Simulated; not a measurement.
**Single-point calculation, with input and output: GaBiCO**

GaBiCO (slab, 4 atoms in the cell), computed with DFT PBE+D3(BJ), scalar-relativistic, plane waves, PAW, no spin polarisation.

Figures and captions count atoms from 1; the log counts them from 0 in places.

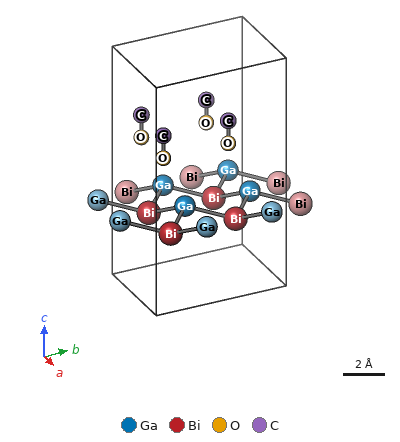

**Figure 1.** The structure as given in the input (ball-and-stick view of the 2 × 2 repeat of the cell, with the vacuum cut short, seen slightly off an axis; neighbours outside the cell are drawn fainter). Near neighbours in the crystal (not all of them lie inside the picture): Ga has 3 Bi at 2.71 Å; Bi has 3 Ga at 2.71 Å; O has 1 C at 1.15 Å; C has 1 O at 1.15 Å.

**Input file**
```yaml
crystal:
  lattice:
    - [4.4906643108, 0.0, 0.0]
    - [-2.2453321554, 3.8890293731, 0.0]
    - [0.0, 0.0, 19.1509857729]
  atoms:
    - { symbol: Ga, position: [0.3333333333, 0.6666666667, 0.2506913132] }
    - { symbol: Bi, position: [0.6666666667, 0.3333333333, 0.2088665329] }
    - { symbol: O, position: [0.3333333333, 1.3333333333, 0.3916762229] }
    - { symbol: C, position: [0.3333333333, 1.3333333333, 0.4517253511] }
basis:
  ecutwfc: 420
kpoints:
  mp_grid: { grid: [6, 6, 1] }
hamiltonian:
  xc: pbe
  dispersion: d3bj
scf:
  occupations: { method: gaussian, width: 0.05 }
output:
  forces: true
  eigenvalues: true
efield:
  axis: 3
  dipole_correction: true
  ramp_width: 0.04
```

Run on 1 thread of Arm Neoverse V1, 24 GiB of memory available, shared host.

Run as:
```bash
dft run input.yaml --threads 1 --pin off --max-ram 3072MiB --backend cpu --events-out ev --progress --plain --runs-dir out
```

**Log**
```
Engine: dft, aarch64-unknown-linux-gnu
Pseudopotentials: kind: paw
Pseudopotential: Ga, paw, valence charge 13, recommended cutoff 420 eV (normal), Ga.paw
Pseudopotential: Bi, paw, valence charge 15, recommended cutoff 420 eV (normal), Bi.paw
Pseudopotential: O, paw, valence charge 6, recommended cutoff 420 eV (normal), O.paw
Pseudopotential: C, paw, valence charge 4, recommended cutoff 420 eV (normal), C.paw
Functional definition: PBE
  parameter kappa = 0.804
  parameter beta = 0.06672455060314922
  exchange = pbe_x(kappa = kappa, mu = beta*pi^2/3)
  correlation = pbe_c(beta = beta)
Crystal: 4 atoms, lattice volume = 334.459 Å³
Basis set: ecut = 420 eV, 6551 PW (Γ), exchange–correlation on 64×64×270 points (8 copies of the dense FFT grid, shifted against one another)
Bands: 23, of which v1, the nominal top of the filled ones, is band 19 counted from 1 (18 counted from 0)
Symmetry: 1 space group operations
Space group: P1 (ITA 1), of the structure as read, at distance tolerance 6.9e-5 Å
k-points: 20 of 36 (time reversal used)
Non-local potential: Ga, projectors of the file, l = 0: 2, l = 1: 2, l = 2: 3, l = 3: 1
Non-local potential: Bi, projectors of the file, l = 0: 2, l = 1: 2, l = 2: 2, l = 3: 2
Non-local potential: O, projectors of the file, l = 0: 2, l = 1: 2, l = 2: 1
Non-local potential: C, projectors of the file, l = 0: 2, l = 1: 2, l = 2: 1
PAW form: soft (Blöchl's): semilocal exchange-correlation on the pseudo side does not see the compensation charge
PAW one-centre angular grid: Ga, 590 points (default); XC on 64 Gauss nodes
PAW one-centre angular grid: Bi, 590 points (default); XC on 64 Gauss nodes
PAW one-centre angular grid: O, 110 points (default); XC on 64 Gauss nodes
PAW one-centre angular grid: C, 110 points (default); XC on 64 Gauss nodes
Initial density: superposition of atomic densities (neutral atoms: chi_scale 0, normalization atom), corrected by the library's trained network
Initial wavefunctions: pseudopotential atomic-orbital guess
Functional: x = pbe(κ = 0.804, μ = 0.2195149727645171), c = pbe(β = 0.06672455060314922)
SCF iter   1: F=—  HF=-16995.872942 eV  |F-HF|=—  |Δ(HF+E_count)|=         —  Δρ=3.81e-3  dr2=1.55e-1  ethr=1.77e-3  p=-0.158 e·Å  D=-8.54e-2 V/Å  ΔV_dip=1.64 eV  dr2_dipole=4.96e-2  V_vac-E_F(+/−)=6.06/4.42 eV  ⟨swp⟩=7.5  Hψ=2625  notcnv=0
efield: sawtooth ramp at fractional position 0.8103 (placed from the atoms, in the widest stretch of the axis that holds none; the zero of the levels goes with the place), width 0.0400; the density the first Hamiltonian is built on has a dipole p = -0.158 e·Å; the dipole correction subtracts the counter field D = -8.54e-2 V/Å, which shifts the + side's vacuum level by +1.64 eV against the − side's; the planar-averaged density in the ramp window peaks in size at 2.5e-5 e/Å³
preconditioner: auto → Resta (q_TF=auto, 1.899 Å⁻¹)  ε∞=1.8  [insulator: Δε(μ)=0.179 eV  Ē_g=11.691 eV  σ=0.050 eV  W_gap=0.99  n_scr=52 (ndim 8)  ℏωp=10.4 eV  f_vac=0.640  D(μ)=0.07/eV (n_scr^D=0)  ε∞_Penn≈1.8  vacuum switching on, ρ_ref=9.9e-3 e/Å³]
SCF iter   2: F=—  HF=-16995.812602 eV  |F-HF|=—  |Δ(HF+E_count)|=   6.03e-2  Δρ=2.07e-3  dr2=5.92e-2  ethr=4.07e-4  p=-0.019 e·Å  D=-1.04e-2 V/Å  ΔV_dip=0.20 eV  dr2_dipole=3.95e-4  V_vac-E_F(+/−)=4.85/4.65 eV  ⟨swp⟩=3.0  Hψ=919  notcnv=0
SCF iter   3: F=—  HF=-16995.801197 eV  |F-HF|=—  |Δ(HF+E_count)|=   1.14e-2  Δρ=1.07e-3  dr2=1.13e-2  ethr=1.56e-4  p=-0.024 e·Å  D=-1.32e-2 V/Å  ΔV_dip=0.25 eV  dr2_dipole=3.20e-3  V_vac-E_F(+/−)=4.71/4.45 eV  ⟨swp⟩=4.0  Hψ=1134  notcnv=0
SCF iter   4: F=—  HF=-16995.797929 eV  |F-HF|=—  |Δ(HF+E_count)|=   3.27e-3  Δρ=4.13e-4  dr2=9.39e-4  ethr=2.96e-5  p=0.005 e·Å  D=2.66e-3 V/Å  ΔV_dip=-0.05 eV  dr2_dipole=2.02e-4  V_vac-E_F(+/−)=4.44/4.49 eV  ⟨swp⟩=2.5  Hψ=787  notcnv=0
SCF iter   5: F=—  HF=-16995.797944 eV  |F-HF|=—  |Δ(HF+E_count)|=   1.46e-5  Δρ=3.79e-4  dr2=5.66e-4  ethr=2.47e-6  p=0.018 e·Å  D=9.66e-3 V/Å  ΔV_dip=-0.18 eV  dr2_dipole=2.28e-5  V_vac-E_F(+/−)=4.31/4.50 eV  ⟨swp⟩=2.0  Hψ=820  notcnv=0
SCF iter   6: F=—  HF=-16995.797868 eV  |F-HF|=—  |Δ(HF+E_count)|=   7.63e-5  Δρ=7.98e-5  dr2=1.97e-5  ethr=1.49e-6  p=0.018 e·Å  D=9.62e-3 V/Å  ΔV_dip=-0.18 eV  dr2_dipole=7.01e-9  V_vac-E_F(+/−)=4.31/4.49 eV  ⟨swp⟩=2.0  Hψ=846  notcnv=0
SCF iter   7: F=—  HF=-16995.797964 eV  |F-HF|=—  |Δ(HF+E_count)|=   9.65e-5  Δρ=3.36e-5  dr2=2.82e-6  ethr=5.17e-8  p=0.018 e·Å  D=9.62e-3 V/Å  ΔV_dip=-0.18 eV  dr2_dipole=6.88e-8  V_vac-E_F(+/−)=4.31/4.49 eV  ⟨swp⟩=2.0  Hψ=720  notcnv=0
SCF iter   8: F=—  HF=-16995.797965 eV  |F-HF|=—  |Δ(HF+E_count)|=   1.40e-6  Δρ=7.34e-6  dr2=1.19e-7  ethr=7.42e-9  p=0.018 e·Å  D=9.53e-3 V/Å  ΔV_dip=-0.18 eV  dr2_dipole=1.40e-10  V_vac-E_F(+/−)=4.31/4.49 eV  ⟨swp⟩=2.0  Hψ=720  notcnv=0
SCF iter   9: F=-16995.797966 eV  HF=-16995.797966 eV  |F-HF|=5.64e-9  |Δ(HF+E_count)|=   2.53e-7  Δρ=1.39e-6  dr2=1.04e-8  ethr=2.63e-10  p=0.018 e·Å  D=9.52e-3 V/Å  ΔV_dip=-0.18 eV  dr2_dipole=9.60e-10  V_vac-E_F(+/−)=4.31/4.49 eV  ⟨swp⟩=7.1  Hψ=2248  notcnv=0
SCF 1 converged in 9 iterations: F = -16995.797966 eV  dr2 = 1.04e-8
  greatest PAW one-centre occupation: 0.995 electrons in one spin orbital (limit 2), on the Ga atom at site 0 (counted from 0), in its partial waves of l = 2
SCF converged after 9 iterations
Free energy (F): -16995.797966 eV
Harris-Foulkes:  -16995.797966 eV  (|F-HF|=5.64e-9)
Internal energy: -16995.797806 eV  (E = F + TS)
E sigma→0 (E₀):  -16995.797886 eV
Entropy (-TS):   -0.000160 eV (-0.040 meV/atom)
Fermi energy:    -1.433930 eV
Dipole field:    D = 0.009492 V/Å  (p = 0.017544 e·Å, saw-weighted, corrected)
Work function:   Φ+ = 4.3125 eV   Φ− = 4.4943 eV
Levels:          The Fermi level and band energies are counted from a zero that moves with the ramp; work functions are not
--- Per-component energies (eV) ---
  E_band       = -572.802926
  E_kinetic    = 669.385920
  E_local      = -16821.024948  (includes V_loc(G=0)·N_el)
  E_nonlocal   = 1058.582648
  E_hartree    = 7800.457912
  E_xc         = -335.973820
  E_vxc        = -347.053972  (∫ρ·V_xc dr)
  E_paw        = -12905.922504  (= ΣΔE_a)
  E_vpaw       = -733.972992  (= ΣTr[D̂ρ^β])
  E_aug_tail   = 0.001886  (compensation charges beyond the density's cutoff)
  E_efield     = 0.000083  (sawtooth field / dipole correction)
  E_vefield    = 0.364133  (∫n·V_field dr)
  E_ewald      = 3539.097256
  E_disp       = -0.402240  (pairwise vdW)
  E_smearing   = -0.000160  (= −TS)
  E_closure    = 0.000000  (closes the sum)
  Σ components = -16995.797966   (vs F -16995.797966, Δ=0.00e0)
--- Forces (eV/Å), atoms counted from 1 ---
  atom   1  Ga    -0.02575588     0.04243044    -0.10671538
  atom   2  Bi     0.05861673     0.00638212    -0.09244718
  atom   3  O     -0.05069594    -0.05346821     1.65188028
  atom   4  C      0.01783598     0.00465776    -1.45268379
  max |Σ_I F_I| component: 3.39e-5 eV/Å
--- Band table (eV; the first three rows and the last of 20) ---
  k-point 0: bands = ["-26.6485", "-23.5977", "-23.5941", "-23.5555", "-23.5429", "-23.5406", "-16.2800", "-16.2234", "-16.2200", "-16.1444", "-16.1417", "-12.6123", "-11.8017", "-9.2387", "-9.2158", "-6.8250", "-4.7379", "-1.5227", "-1.5169", "-1.3577", "0.4648", "0.5002", "1.2190"]
  k-point 1: bands = ["-26.6473", "-23.5979", "-23.5920", "-23.5537", "-23.5433", "-23.5408", "-16.2761", "-16.2277", "-16.2210", "-16.1461", "-16.1399", "-12.4303", "-11.7870", "-9.2752", "-9.2268", "-6.7753", "-5.2512", "-2.8179", "-1.9449", "0.0838", "0.2935", "0.5028", "1.2119"]
  k-point 2: bands = ["-26.6450", "-23.5995", "-23.5872", "-23.5500", "-23.5447", "-23.5404", "-16.2675", "-16.2370", "-16.2230", "-16.1539", "-16.1320", "-12.0290", "-11.7082", "-9.3491", "-9.2444", "-6.7249", "-6.5487", "-2.7205", "-2.5604", "-0.2636", "0.0213", "0.4455", "0.8589"]
  k-point 19: bands = ["-26.6438", "-23.5979", "-23.5879", "-23.5496", "-23.5444", "-23.5388", "-16.2583", "-16.2424", "-16.2257", "-16.1617", "-16.1265", "-11.8377", "-11.5943", "-9.3810", "-9.2544", "-7.3135", "-6.5922", "-2.8153", "-2.4500", "-0.5484", "-0.1470", "0.4043", "0.5917"]
```

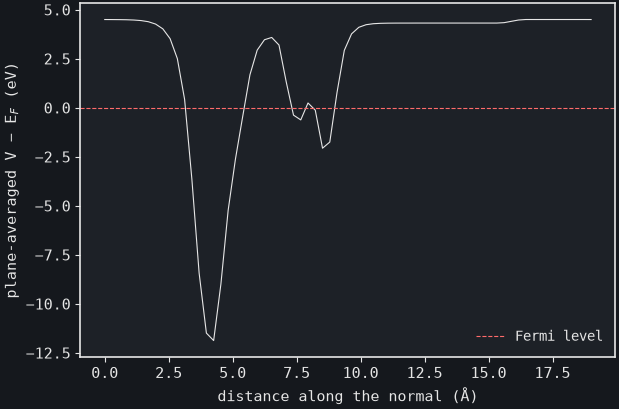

**Figure 2.** Plane average of the electrostatic potential energy of an electron across the cell, from the Fermi level. The vacuum level lies 4.31 eV above the Fermi level on the upper side and 4.49 eV on the lower.

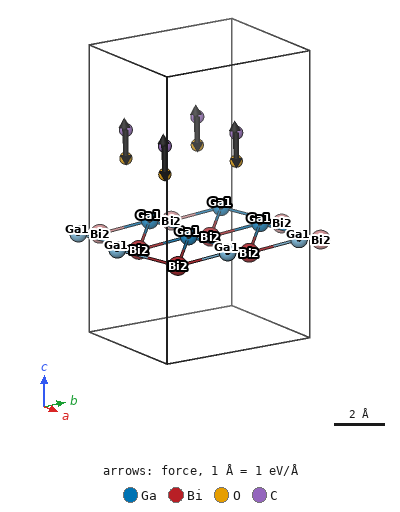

**Figure 3.** Forces on the atoms as black arrows (ball-and-stick view of the 2 × 2 repeat of the cell, with the vacuum cut short, seen slightly off an axis; neighbours outside the cell are drawn fainter; atoms are numbered from 1 in the order of the input); the smallest are left out. The largest act on O3 (1.65 eV/Å); C4 (1.45 eV/Å). The geometry is not a stationary point of this energy.

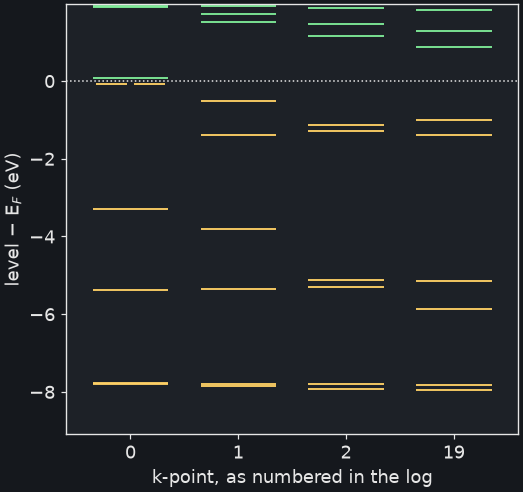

**Figure 4.** Kohn–Sham levels near the Fermi level (dotted) at the few k-points that the log prints; levels within 0.02 eV of each other stand side by side. Among these points the highest filled and lowest empty levels are 0.16 eV apart, which is the gap on the mesh.

**Key numbers**

```json
{"quantity": "outcome", "value": "converged"}
{"quantity": "electrons treated", "value": "38"}
{"quantity": "free energy", "value": "−16995.7980 eV"}
{"quantity": "work function, top face", "value": "4.31 eV"}
{"quantity": "work function, bottom face", "value": "4.49 eV"}
{"quantity": "Fermi energy", "value": "−1.434 eV"}
{"quantity": "gap on the k-point mesh", "value": "0.16 eV"}
{"quantity": "work function (upper face)", "value": "4.31 eV"}
{"quantity": "largest force (length of the vector)", "value": "1.654 eV/Å"}
{"quantity": "wall time", "value": "15 s"}
{"quantity": "peak memory", "value": "0.51 GiB"}
```

**Remarks**

Spin–orbit coupling is left out, which matters for Bi.
